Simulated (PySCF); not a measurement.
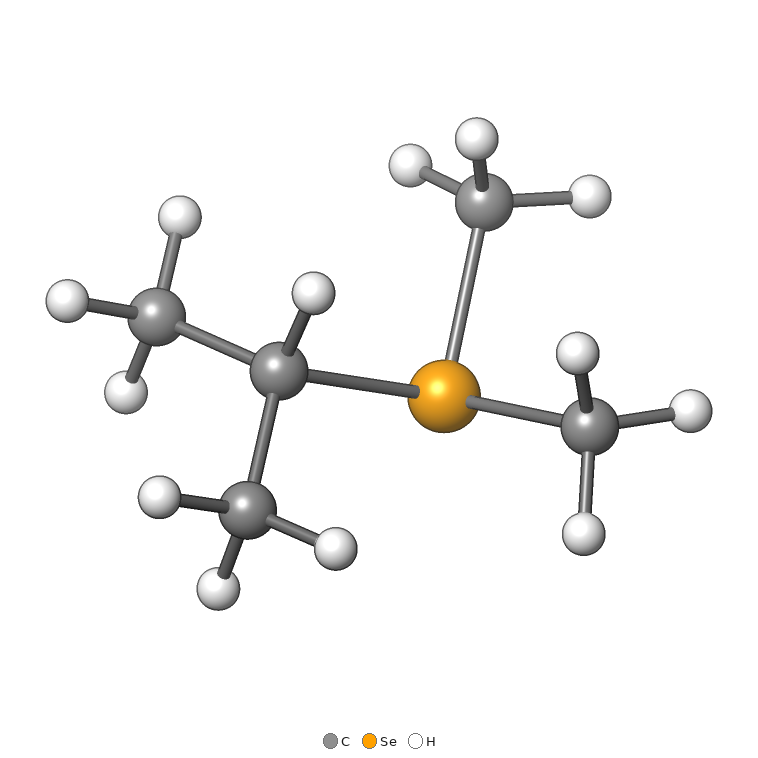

State: charge +1, singlet. Computed geometry: GFN2-xTB optimisation. No frequency run is at hand to confirm it as a minimum. Properties computed with CAM-B3LYP/def2-SVPD, gas phase (PySCF 2.14.0). Excitations: vertical, linear response.

What is the HOMO energy (Kohn–Sham orbital)?

Answer. −14.68 eV.

Estimate the LUMO energy (Kohn–Sham orbital).

Answer. −3.89 eV.

Estimate the lowest vertical singlet excitation.

Answer. 7.33 eV.

Estimate the brightest of the 8 lowest singlets.

Answer. 7.46 eV.

The geometry is semi-empirical. Around Se such bond lengths and angles can be off by a tenth of an ångström or more and by several degrees, and values that hang on the shape move with them.

Run time: the TDDFT CAM-B3LYP/def2-SVPD run behind this (19 atoms in its input) needed 61 s of wall time on one thread (processor not recorded).
